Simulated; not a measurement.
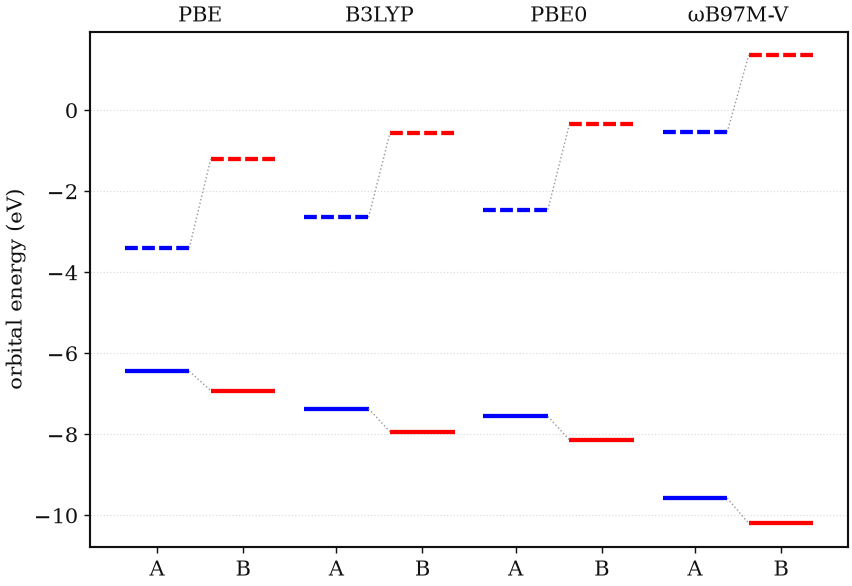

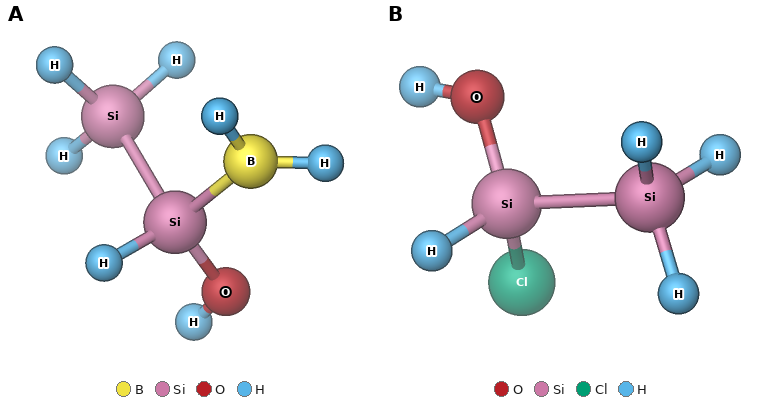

One change: A, BSi₂H₇O (SMILES B[Si@H](O)[SiH3]), becomes B, Si₂H₅OCl (SMILES O[Si@H]([SiH3])Cl). BH₂ on Si is replaced by Cl. HOMO (solid) and LUMO (dashed) computed in def2-TZVPP at PBE0-D4/def2-TZVP geometries, both minima by their frequencies, gas phase. Empty levels above zero depend strongly on the basis.

What does the change do to HOMO and LUMO?

Answer. PBE: the HOMO falls by 0.48 eV, the LUMO rises by 2.20 eV, and the separation goes from 3.04 to 5.72 eV. B3LYP: the HOMO falls by 0.57 eV, the LUMO rises by 2.09 eV, and the separation goes from 4.72 to 7.38 eV. PBE0: the HOMO falls by 0.58 eV, the LUMO rises by 2.11 eV, and the separation goes from 5.10 to 7.79 eV. ωB97M-V: the HOMO falls by 0.63 eV, the LUMO rises by 1.90 eV, and the separation goes from 9.03 to 11.56 eV.

Do the functionals agree on the effect?

Answer. They agree on the direction for both levels; the HOMO shift lies between −0.63 and −0.48 eV and the LUMO shift between 1.90 and 2.20 eV, while the separations themselves differ by up to 6.0 eV between functionals.
